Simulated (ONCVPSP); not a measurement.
# Pseudopotential generation, with input and output: Cl

Chlorine (Cl, Z = 17), core [Ne], reference valence 3s2 3p4 (an ion of charge +1), valence charge 7. Level asked for: ONCV potential, Wu-Cohen, scalar-relativistic, made with ONCVPSP 4.0.1.

Outcome:

- outcome: ended with an error
- hardware: 1 CPU thread, shared host

What went wrong:

The generator stopped with the message “optimize: ERROR ps0norm > uunorm, code will stop”. In words: the continuity conditions at rc already need more norm inside rc than the all-electron wave has, so norm conservation cannot be met. It was at work on the s channel when it stopped.

Input file:
```
# ATOM AND REFERENCE CONFIGURATION
# atsym  z   nc   nv     iexc    psfile
  Cl 17.00    3    2  -118130      upf
#
#   n    l    f
    1    0    2.00
    2    0    2.00
    2    1    6.00
    3    0    2.00
    3    1    4.00
#
# PSEUDOPOTENTIAL AND OPTIMIZATION
# lmax
    2
#
#   l,   rc,      ep,       ncon, nbas, qcut
    0    0.95    0.00    4    7    7.80
    1    0.95    0.00    3    7    7.80
    2    1.25    0.03    3    8    7.20
#
# LOCAL POTENTIAL
# lloc, lpopt,  rc(5),   dvloc0
    1    5    0.95    0.00
#
# VANDERBILT-KLEINMAN-BYLANDER PROJECTORs
# l, nproj, debl
    0    2    3.50
    1    0    1.60
    2    1    2.10
#
# MODEL CORE CHARGE
# icmod, fcfact, rcfact
    2    0.20    0.80
#
# LOG DERIVATIVE ANALYSIS
# epsh1, epsh2, depsh
   -3.00    5.00    0.02
#
# OUTPUT GRID
# rlmax, drl
    6.00    0.01
#
# TEST CONFIGURATIONS
# ncnf
    4
# nvcnf
#   n    l    f
    2
    3    0    2.00
    3    1    5.00
#
    2
    3    0    2.00
    3    1    3.00
#
    2
    3    0    2.00
    3    1    2.00
#
    2
    3    0    2.00
    3    1    4.50
#
```

Command:
```bash
oncvpsp.x < Cl.dat > Cl.out
```

Log (extracts):
```
ONCVPSP  (Optimized Norm-Conservinng Vanderbilt PSeudopotential)
scalar-relativistic version 4.0.1

#   n    l    f        energy (Ha)
    1    0    2.00    -1.0153502E+02
    2    0    2.00    -9.7456859E+00
    2    1    6.00    -7.5147050E+00
    3    0    2.00    -1.1774839E+00
    3    1    4.00    -7.1314177E-01

Reference configufation results
  iterations    20
  all-electron total energy (Ha)   -4.60645783D+02

Begin loop to  construct optimized pseudo wave functions
and semi-local pseudopoentials for all angular momenta

   Wellstate for l =  0  n =  5
     eigenvalue =   2.3225
     asymptotic potential =   2.8225
     half-point radius =  2.8143

Calculating optimized projector #   1

 for l=   0

    Fraction of norm inside rc  0.141545
    Optimizing pswf for qcut=   7.79 a_B^-1,  ecut=  30.33 Ha

optimize: ERROR ps0norm > uunorm, code will stop
```

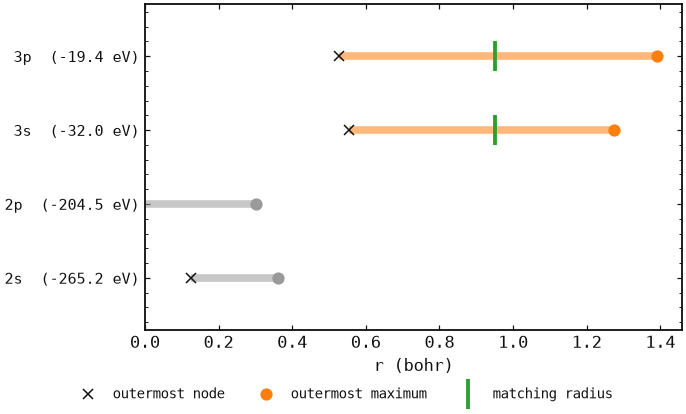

Outer shells of the all-electron reference atom: each bar runs from the outermost node (or the nucleus) to the outermost maximum of u(r); the tick is the radius chosen for the pseudo-wave. Shells without a tick have no pseudo-wave of their own. Levels, nodes and maxima are from ld1.x, scalar-relativistic.

- Radii against the shells: 3s: 0.95 bohr, between node and maximum; 3p: 0.95 bohr, between node and maximum.

The ONCVPSP run behind this lasted 0.25 s of wall time on one thread (processor not recorded).
